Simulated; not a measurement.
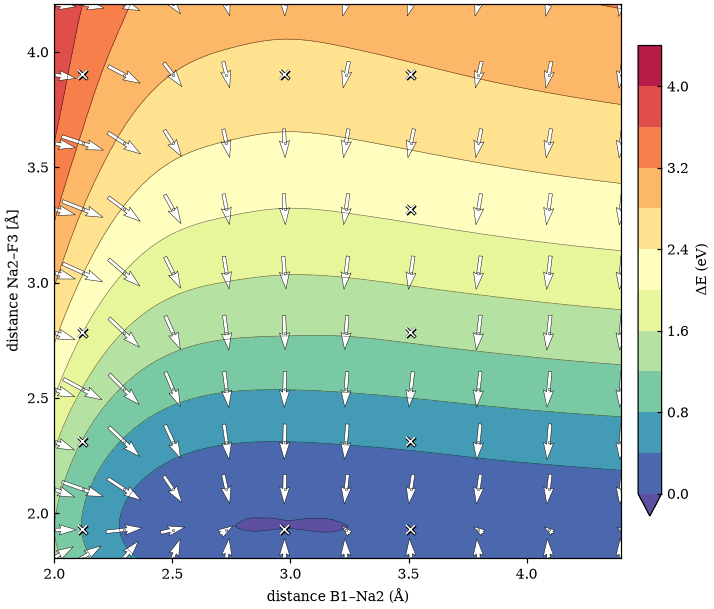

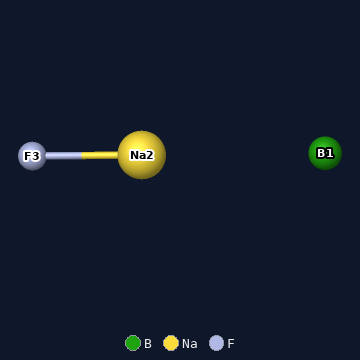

Energy landscape of the system B + NaF, spin multiplicity 2. 
- Coordinates scanned: (1) distance B1–Na2; (2) distance Na2–F3.
- Nothing is relaxed (the angle B1–Na2–F3 is fixed at 180 degrees).
- The grid has 11 × 11 points. At 11 points there is no value.
- Energies are in eV, from the lowest grid point.
- Computed with UKS CAM-B3LYP-D4/def2-SVPD.

Drawn: filled contours, crosses at grid points without a value, dots at the grid points, arrows along the force (downhill), their lengths compressed. Between grid points the surface is interpolated. The second picture is the structure at the lowest point.

Question: What does the map say about the system?

Answer: The lowest grid point is at distance B1–Na2 = 3.235 Å, distance Na2–F3 = 1.928 Å. Some other grid points that lie below all their computed neighbours, which need not make them true minima: distance B1–Na2 = 2.729 Å, distance Na2–F3 = 1.928 Å (0.007 eV higher); distance B1–Na2 = 3.796 Å, distance Na2–F3 = 1.928 Å (0.09 eV higher). The highest grid point, distance B1–Na2 = 2.000 Å, distance Na2–F3 = 4.208 Å, lies 4.02 eV above the lowest.

Grid values (eV):

| distance Na2–F3 ↓, distance B1–Na2 → | 2.000 | 2.120 | 2.296 | 2.502 | 2.729 | 2.975 | 3.235 | 3.510 | 3.796 | 4.093 | 4.400 |
| --- | --- | --- | --- | --- | --- | --- | --- | --- | --- | --- | --- |
| 4.208 | 4.02 | 3.60 | 3.23 | 3.05 | 2.97 | 2.93 | 2.96 | 3.03 | 3.10 | 3.16 | 3.22 |
| 3.901 | 3.83 | – | 3.02 | 2.79 | 2.70 | – | 2.69 | – | 2.82 | 2.88 | 2.93 |
| 3.604 | 3.59 | 3.14 | 2.72 | 2.49 | 2.39 | 2.34 | 2.37 | 2.43 | 2.50 | 2.56 | 2.61 |
| 3.318 | 3.27 | 2.79 | 2.38 | 2.14 | 2.04 | 1.99 | 2.02 | – | 2.14 | 2.20 | 2.25 |
| 3.043 | 2.89 | 2.41 | 1.99 | 1.76 | 1.66 | 1.61 | 1.63 | 1.69 | 1.75 | 1.81 | 1.86 |
| 2.783 | 2.48 | – | 1.59 | 1.35 | 1.25 | 1.22 | 1.22 | – | 1.33 | 1.39 | 1.43 |
| 2.537 | 2.05 | 1.58 | 1.16 | 0.92 | 0.82 | 0.80 | 0.82 | 0.87 | 0.92 | 0.97 | 1.01 |
| 2.310 | 1.66 | – | 0.77 | 0.52 | 0.42 | 0.40 | 0.42 | – | 0.52 | 0.57 | 0.61 |
| 2.104 | 1.33 | 0.88 | 0.46 | 0.22 | 0.11 | 0.09 | 0.11 | 0.15 | 0.20 | 0.25 | 0.28 |
| 1.928 | 1.20 | – | 0.36 | 0.12 | 0.01 | – | 0.00 | – | 0.09 | 0.13 | 0.16 |
| 1.808 | 1.31 | 0.91 | 0.49 | 0.24 | 0.13 | 0.10 | 0.12 | 0.15 | 0.20 | 0.24 | 0.27 |

The input of one point:

```yaml
crystal:
  periodic: [false, false, false]
  atoms:
    - { symbol: B, position_ang: [-3.235, 0.0, 0.0] }
    - { symbol: Na, position_ang: [0.0, 0.0, 0.0] }
    - { symbol: F, position_ang: [1.928, 0.0, 0.0] }
magnetization:
  spin_polarized: true
  initial_magnetization: 1
basis:
  gaussian: { orbitals: def2-SVPD }
hamiltonian:
  xc: { name: CAM-B3LYP }
  dispersion: d4
output:
  forces: true
```

Each point was launched as `dft run input.yaml --threads 1 --pin off --max-ram 2560MiB --backend cpu --events-out ev --progress --plain --runs-dir out`. The whole map (110 points run) took 14 min on 1 thread of Arm Neoverse V2 (shared host).
